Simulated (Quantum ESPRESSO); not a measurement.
# Band extrema and thermoelectric coefficients of Ag3SF (invented, antiperovskite type), part 6 of 7

Aim: where do the bands of Ag3SF (invented, antiperovskite type) have their extrema, how heavy are electrons and holes, and what Seebeck coefficient follows?

Quantum ESPRESSO 7.5; DFT PBEsol, scalar-relativistic, plane waves, GBRV ultrasoft pseudopotentials.

So far, gap on the ground-state mesh (eV): step 3 (relaxation) 1.63. The relaxed cell has a = 4.643 Å (conventional setting).

**7. Curvature at the band edges**

The curvature is taken from levels at small steps around each extremum, in 13 directions and at two step lengths.

bands.in

```
&control
  verbosity = 'high'
   calculation = 'bands'
   prefix = 'x'
   outdir = './tmp'
   pseudo_dir = './pseudo'
/
&system
  nbnd = 46
   ibrav = 0
   nat = 5
   ntyp = 3
   ecutwfc = 45.0
   ecutrho = 270.0
   occupations = 'smearing'
   smearing = 'mv'
   degauss = 0.02
/
&electrons
  diago_full_acc = .true.
  diago_thr_init = 1.0d-9
   conv_thr = 1.0d-12
   mixing_beta = 0.7
   electron_maxstep = 100
/
ATOMIC_SPECIES
 F      18.9984  F.upf
 S      32.0600  S.upf
 Ag    107.8682  Ag.upf
CELL_PARAMETERS angstrom
     4.643419268    0.000000000    0.000000000
     0.000000000    4.643419268    0.000000000
     0.000000000    0.000000000    4.643419268
ATOMIC_POSITIONS crystal
 F      0.000000000   0.000000000   0.000000000
 S      0.500000000   0.500000000   0.500000000
 Ag     0.500000000   0.500000000   0.000000000
 Ag     0.500000000   0.000000000   0.500000000
 Ag     0.000000000   0.500000000   0.500000000
K_POINTS crystal
 212
   0.000000000  0.000000000  0.000000000 1
   0.005912185  0.000000000  0.000000000 1
   0.000000000  0.005912185  0.000000000 1
   0.000000000  0.000000000  0.005912185 1
   0.004180546  0.004180546  0.000000000 1
   0.004180546 -0.004180546  0.000000000 1
   0.004180546  0.000000000  0.004180546 1
   0.004180546  0.000000000 -0.004180546 1
      [... 204 more points cut here ...]
```

Started as:

```bash
$ OMP_NUM_THREADS=1 mpirun -n 4 pw.x -nk 4 -in bands.in > bands.out
```

Log:

```text
[banner, memory and clock lines left out]
Program PWSCF v.7.5

     Atomic positions and unit cell read from directory:
     ./tmp/x.save/

     Message from routine setup:
     using ibrav=0 with symmetry is DISCOURAGED, use correct ibrav instead

     G-vector sticks info

     bravais-lattice index     =            0
     lattice parameter (alat)  =       8.7748  a.u.
     unit-cell volume          =     675.6321 (a.u.)^3
     number of atoms/cell      =            5
     number of atomic types    =            3
     number of electrons       =        70.00
     number of Kohn-Sham states=           46
     kinetic-energy cutoff     =      45.0000  Ry
     charge density cutoff     =     270.0000  Ry
     Exchange-correlation= SLA  PW   PSX  PSC
                           (   1   4  10   8   0   0   0)

     celldm(1)=   8.774791  celldm(2)=   0.000000  celldm(3)=   0.000000
     celldm(4)=   0.000000  celldm(5)=   0.000000  celldm(6)=   0.000000

     crystal axes: (cart. coord. in units of alat)
               a(1) = (   1.000000   0.000000   0.000000 )
               a(2) = (   0.000000   1.000000   0.000000 )
               a(3) = (   0.000000   0.000000   1.000000 )

     reciprocal axes: (cart. coord. in units 2 pi/alat)
               b(1) = (  1.000000  0.000000  0.000000 )
               b(2) = (  0.000000  1.000000  0.000000 )
               b(3) = (  0.000000  0.000000  1.000000 )

     PseudoPot. # 1 for F  read from file:
     ./pseudo/F.upf
     Pseudo is Ultrasoft, Zval =  7.0
     Using radial grid of  799 points,  4 beta functions with:
                l(1) =   0
                l(2) =   0
                l(3) =   1
                l(4) =   1
     Q(r) pseudized with  8 coefficients,  rinner =    0.950   0.950   0.950

     PseudoPot. # 2 for S  read from file:
     ./pseudo/S.upf
     Pseudo is Ultrasoft + core correction, Zval =  6.0
     Using radial grid of  907 points,  6 beta functions with:
                l(1) =   0
                l(2) =   0
                l(3) =   1
                l(4) =   1
                l(5) =   2
                l(6) =   2
     Q(r) pseudized with  8 coefficients,  rinner =    1.300   1.300   1.300
                                                       1.300   1.300

     PseudoPot. # 3 for Ag read from file:
     ./pseudo/Ag.upf
     Pseudo is Ultrasoft + core correction, Zval = 19.0
     Using radial grid of  887 points,  6 beta functions with:
                l(1) =   0
                l(2) =   0
                l(3) =   1
                l(4) =   1
                l(5) =   2
                l(6) =   2
     Q(r) pseudized with  6 coefficients,  rinner =    1.300   1.300   1.300
                                                       1.300   1.300

     atomic species   valence    mass     pseudopotential
     F                 7.00    18.99840     F ( 1.00)
     S                 6.00    32.06000     S ( 1.00)
     Ag               19.00   107.86820     Ag( 1.00)

     48 Sym. Ops., with inversion, found

   Cartesian axes

     site n.     atom                  positions (alat units)
         1        F      tau(   1) = (   0.0000000   0.0000000   0.0000000  )
         2        S      tau(   2) = (   0.5000000   0.5000000   0.5000000  )
         3        Ag     tau(   3) = (   0.5000000   0.5000000   0.0000000  )
         4        Ag     tau(   4) = (   0.5000000   0.0000000   0.5000000  )
         5        Ag     tau(   5) = (   0.0000000   0.5000000   0.5000000  )

   Crystallographic axes

     site n.     atom                  positions (cryst. coord.)
         1        F      tau(   1) = (  0.0000000  0.0000000  0.0000000  )
         2        S      tau(   2) = (  0.5000000  0.5000000  0.5000000  )
         3        Ag     tau(   3) = (  0.5000000  0.5000000  0.0000000  )
         4        Ag     tau(   4) = (  0.5000000  0.0000000  0.5000000  )
         5        Ag     tau(   5) = (  0.0000000  0.5000000  0.5000000  )

     number of k points=   212  Marzari-Vanderbilt smearing, width (Ry)=  0.0200
                       cart. coord. in units 2pi/alat
        k(    1) = (   0.0000000   0.0000000   0.0000000), wk =   0.0094340
        k(    2) = (   0.0059122   0.0000000   0.0000000), wk =   0.0094340
        k(    3) = (   0.0000000   0.0059122   0.0000000), wk =   0.0094340
        k(    4) = (   0.0000000   0.0000000   0.0059122), wk =   0.0094340
        k(    5) = (   0.0041805   0.0041805   0.0000000), wk =   0.0094340
        k(    6) = (   0.0041805  -0.0041805   0.0000000), wk =   0.0094340
        [...]

                       cryst. coord.
        k(    1) = (   0.0000000   0.0000000   0.0000000), wk =   0.0094340
        k(    2) = (   0.0059122   0.0000000   0.0000000), wk =   0.0094340
        k(    3) = (   0.0000000   0.0059122   0.0000000), wk =   0.0094340
        k(    4) = (   0.0000000   0.0000000   0.0059122), wk =   0.0094340
        k(    5) = (   0.0041805   0.0041805   0.0000000), wk =   0.0094340
        k(    6) = (   0.0041805  -0.0041805   0.0000000), wk =   0.0094340
        [...]

     Dense  grid:    50685 G-vectors     FFT dimensions: (  45,  45,  45)

     Smooth grid:    27609 G-vectors     FFT dimensions: (  40,  40,  40)

     Dynamical RAM for                 wfc:       2.42 MB

     Dynamical RAM for     wfc (w. buffer):       2.42 MB

     Dynamical RAM for           str. fact:       2.32 MB

     Dynamical RAM for           local pot:       0.00 MB

     Dynamical RAM for          nlocal pot:       4.20 MB

     Dynamical RAM for                qrad:       3.96 MB

     Dynamical RAM for          rho,v,vnew:       4.41 MB

     Dynamical RAM for           G-vectors:       3.11 MB

     Dynamical RAM for          h,s,v(r/c):       0.39 MB

     Dynamical RAM for          <psi|beta>:       0.06 MB

     Dynamical RAM for                 psi:       4.83 MB

     Dynamical RAM for                hpsi:       4.83 MB

     Dynamical RAM for                spsi:       4.83 MB

     Dynamical RAM for      wfcinit/wfcrot:       4.88 MB

     Dynamical RAM for           addusdens:      37.12 MB

     The potential is recalculated from file :
     ./tmp/x.save/charge-density

     Starting wfcs are   47 randomized atomic wfcs

     Band Structure Calculation
     Davidson diagonalization with overlap

     Computing kpt #:     1  of    53 on this pool

     Computing kpt #:     2  of    53 on this pool

     Computing kpt #:     3  of    53 on this pool

     Computing kpt #:     4  of    53 on this pool

     Computing kpt #:     5  of    53 on this pool

     Computing kpt #:     6  of    53 on this pool

     Computing kpt #:     7  of    53 on this pool

     Computing kpt #:     8  of    53 on this pool

     Computing kpt #:     9  of    53 on this pool

     Computing kpt #:    10  of    53 on this pool

     Computing kpt #:    11  of    53 on this pool

     Computing kpt #:    12  of    53 on this pool

     Computing kpt #:    13  of    53 on this pool

     Computing kpt #:    14  of    53 on this pool

     Computing kpt #:    15  of    53 on this pool

     Computing kpt #:    16  of    53 on this pool

[...]
Computing kpt #:    46  of    53 on this pool

     Computing kpt #:    47  of    53 on this pool

     Computing kpt #:    48  of    53 on this pool

     Computing kpt #:    49  of    53 on this pool

     Computing kpt #:    50  of    53 on this pool

     Computing kpt #:    51  of    53 on this pool

     Computing kpt #:    52  of    53 on this pool

     Computing kpt #:    53  of    53 on this pool

     ethr =  1.00E-09,  avg # of iterations = 31.0

     End of band structure calculation

          k = 0.0000 0.0000 0.0000 (  3407 PWs)   bands (ev):

   -82.5468 -82.5443 -82.5443 -46.2637 -46.2637 -46.2637 -45.9789 -45.9789
   -45.9789 -45.9766 -45.9766 -45.9766 -10.9273  -6.2963   3.8470   3.8470
     3.8470   4.3383   4.3383   4.3383   4.5146   4.5146   4.7661   4.7661
     5.0517   5.4166   5.4166   5.4166   5.6761   5.6761   5.6761   5.8580
     7.3088   7.3088   7.3088   9.7714  11.8813  11.8813  15.9186  15.9186
    15.9186  18.1026  18.1026  18.1026  19.5420  19.5420

          k = 0.0059 0.0000 0.0000 (  3407 PWs)   bands (ev):

   -82.5468 -82.5443 -82.5443 -46.2637 -46.2637 -46.2637 -45.9789 -45.9789
   -45.9789 -45.9766 -45.9766 -45.9766 -10.9273  -6.2962   3.8466   3.8466
     3.8470   4.3268   4.3385   4.3385   4.5146   4.5255   4.7661   4.7662
     5.0518   5.4166   5.4166   5.4166   5.6761   5.6764   5.6764   5.8579
     7.3088   7.3088   7.3088   9.7720  11.8814  11.8814  15.9185  15.9185
    15.9186  18.1006  18.1006  18.1008  19.5420  19.5444

          k = 0.0000 0.0059 0.0000 (  3407 PWs)   bands (ev):

   -82.5468 -82.5443 -82.5443 -46.2637 -46.2637 -46.2637 -45.9789 -45.9789
   -45.9789 -45.9766 -45.9766 -45.9766 -10.9273  -6.2962   3.8466   3.8466
     3.8470   4.3268   4.3385   4.3385   4.5146   4.5255   4.7661   4.7662
     5.0518   5.4166   5.4166   5.4166   5.6761   5.6764   5.6764   5.8579
     7.3088   7.3088   7.3088   9.7720  11.8814  11.8814  15.9185  15.9185
    15.9186  18.1006  18.1006  18.1008  19.5420  19.5444

          k = 0.0000 0.0000 0.0059 (  3407 PWs)   bands (ev):

   -82.5468 -82.5443 -82.5443 -46.2637 -46.2637 -46.2637 -45.9789 -45.9789
   -45.9789 -45.9766 -45.9766 -45.9766 -10.9273  -6.2962   3.8466   3.8466
     3.8470   4.3268   4.3385   4.3385   4.5146   4.5255   4.7661   4.7662
     5.0518   5.4166   5.4166   5.4166   5.6761   5.6764   5.6764   5.8579
     7.3088   7.3088   7.3088   9.7720  11.8814  11.8814  15.9185  15.9185
    15.9186  18.1006  18.1006  18.1008  19.5420  19.5444

     [... levels at further points cut ...]
          k = 0.0341-0.5341-0.5341 (  3449 PWs)   bands (ev):

   -82.5453 -82.5451 -82.5450 -46.2760 -46.2631 -46.2519 -45.9875 -45.9793
   -45.9792 -45.9772 -45.9772 -45.9690 -10.9196  -5.5707   1.2203   1.2262
     2.7273   4.6032   4.6171   4.7243   4.7405   4.9330   5.1057   5.1230
     5.1524   5.1671   5.2798   5.3456   5.5864   6.5930   6.6120   7.2772
     7.5667   8.1083   8.1354  10.6641  10.7934  14.4223  14.4337  14.9987
    14.9996  17.2788  17.4641  18.7066  18.7692  19.9855

     XML data file, pseudopotentials, collected wavefunctions
```

Run time: 92 s. Hardware: 4 MPI ranks of Arm Neoverse V1, shared host; peak memory 0.09 GiB; 6.1 min of CPU time.

This step gave:

```
gap                             : 1.626 eV
least direct gap at the extrema : 2.432 eV
```

Principal masses from central differences at 0.008 and 0.03 1/Å; none where several bands meet, where no mass tensor could be fitted or where the gap at the point is too small for a parabola; 0.04 and 0.08 1/Å away from Γ, extrapolated to zero step, since the plane-wave count jumps with k. Band extrema:

```
      band  point  k1    k2    k3  valleys in the zone  degeneracy  E - E_VBM (eV)  direct gap there (eV)  m1 (m_e)  m2 (m_e)  m3 (m_e)  DOS mass of one valley (m_e)  conductivity mass (m_e)  non-parabolicity (1/eV)
conduction      Γ   0     0     0                    1           1           1.626                  2.463     0.394     0.394     0.394                         0.394                    0.394                        -
conduction      X   0     0  -0.5                    3           1           2.396                  3.089     0.499     0.499      23.1                          1.79                     0.74                        -
conduction      M   0  -0.5  -0.5                    3           1           2.432                  2.432     0.207     0.207      0.72                         0.314                    0.272                        -
   valence      M   0  -0.5  -0.5                    3           2               0                  2.432         -         -         -                             -                        -                        -
```

Cartesian directions of the cell. Directional masses, by row:

```
      band  point  branch from the edge  offset from the edge (eV)  m along 100 (m_e)  m along 010 (m_e)  m along 001 (m_e)  m along 110 (m_e)  m along 101 (m_e)  m along 011 (m_e)  m along 111 (m_e)
conduction      Γ                     1                          0              0.394              0.394              0.394              0.394              0.394              0.394              0.394
conduction      X                     1                          0              0.498              0.498               22.7              0.499              0.977              0.977               0.74
conduction      M                     1                          0               0.72              0.207              0.207              0.322              0.322              0.207              0.272
   valence      M                     1                          0               16.2               1.82               1.82               3.27               3.27                1.8               2.56
   valence      M                     2                          0               16.2              0.418              0.418              0.815              0.815              0.419              0.621
```

Band alignment, in eV, zero at the valence-band maximum:

```
              energy (eV)
conduction Γ         1.63
conduction X         2.40
conduction M         2.43
   valence M         0.00
   valence M         0.00
```

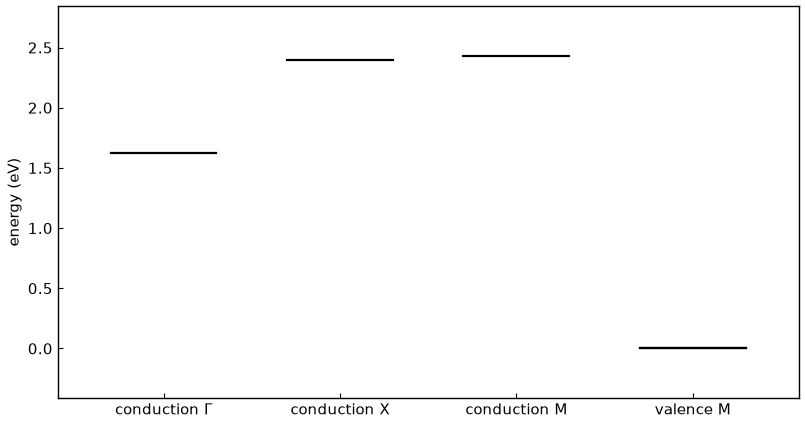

Band alignment.

The refined gap is 1.626 eV, within a few meV of the value on the ground-state mesh.

(Part 6 of 7 ends here.)

[Launcher and loader lines and one remark on files are left out of these logs.]

[Logs are printed without paths, hosts, clocks, repeated set-up lines and the standing remarks that a program may print on its own settings, such as how far it seeks lower states.]

[Hosts, paths, dates, database ids (printed as entryN), source tags and the programs' standing remarks are cut or masked in the printed files.]
